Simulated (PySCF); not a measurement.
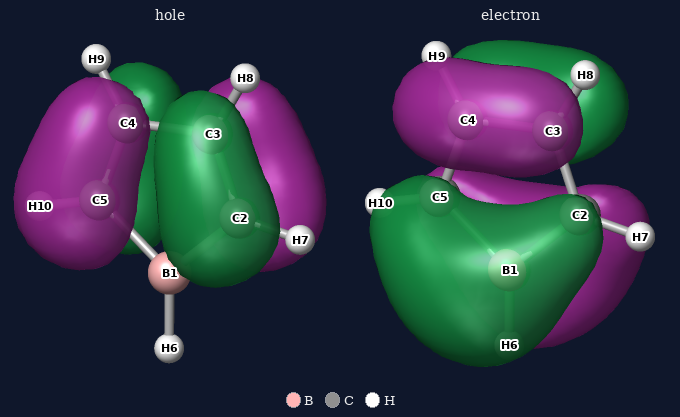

Figure. C₄H₅B, SMILES `B1C=CC=C1`. Leading natural transition orbital pair of S₁ (TDA singlet states); the surfaces enclose about 85 % of each orbital's density.

PySCF calculation, ωB97X/def2-SVP, gas phase; geometry: GFN2-xTB. No frequency check shows the geometry to be a minimum. Without diffuse functions Rydberg states are missing, so the states' numbers hold for this basis only.

Give its energy and the atoms that hole and electron lie on.

Answer. 2.75 eV (452 nm), f = 0.008; the leading pair carries 99 %; hole on C2 and C5 (26 % each), C3 and C4 (18 % each) and B1 (5 %), electron on B1 (38 %), C3 and C4 (14 % each) and C2 and C5 (12 % each); their centroids lie 0.6 Å apart. In canonical orbitals it is mainly HOMO → LUMO (98 %). The HOMO–LUMO gap is 8.22 eV.

Run time: 100 s on 1 thread of Intel(R) Xeon(R) Platinum 8259CL CPU @ 2.50GHz (Skylake/Cascade Lake), with other jobs on the host, peak memory 0.55 GiB.
